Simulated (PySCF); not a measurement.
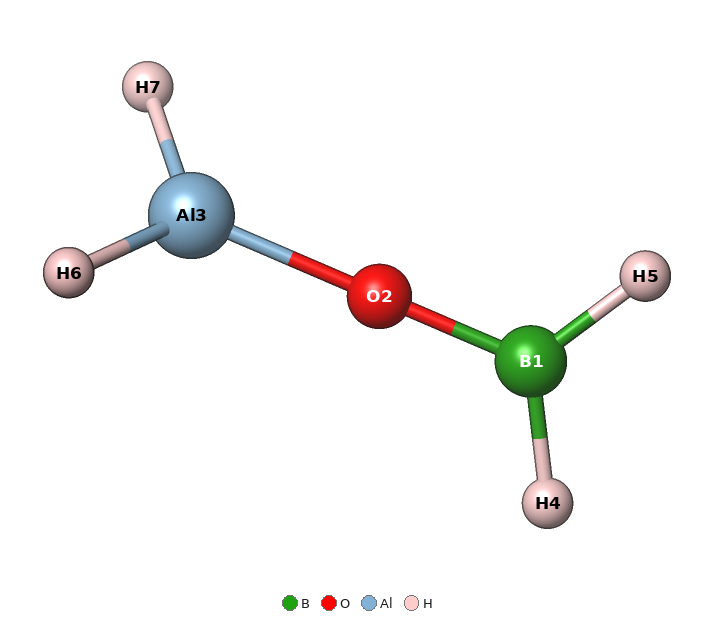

The geometry was computed by an optimisation with GFN2-xTB. No frequency run is at hand to confirm it as a minimum. Properties computed with B3LYP/pcJ-1 indirect spin-spin coupling, non-relativistic, gas phase (PySCF 2.14.0). Isotopes: 27Al, 11B, 1H, 17O.

Give the spin–spin coupling constants of these pairs, with the number of bonds between them: B1/O2, B1/H5, B1/H4, O2/Al3, Al3/H7, Al3/H6, O2/H4, O2/H6, O2/H7, H4/H5, Al3/H4, Al3/H5.

| pair | bonds apart | J (Hz) |
| --- | --- | --- |
| B1, O2 | 1 | −16.7 |
| B1, H5 | 1 | 144.8 |
| B1, H4 | 1 | 144.8 |
| O2, Al3 | 1 | −22.0 |
| Al3, H7 | 1 | 353.1 |
| Al3, H6 | 1 | 353.2 |
| O2, H4 | 2 | −7.1 |
| O2, H6 | 2 | −14.5 |
| O2, H7 | 2 | −14.5 |
| H4, H5 | 2 | 21.8 |
| Al3, H4 | 3 | 2.3 |
| Al3, H5 | 3 | 2.3 |

The geometry is semi-empirical. Around Al, B such bond lengths and angles can be off by a tenth of an ångström or more and by several degrees, and values that hang on the shape move with them.

Cost: the B3LYP/pcJ-1 indirect spin-spin coupling run behind this (7 atoms in its input) took 12 s of wall time on one thread of Arm Neoverse N1, with a peak memory of 0.46 GiB. The host was shared with other jobs.
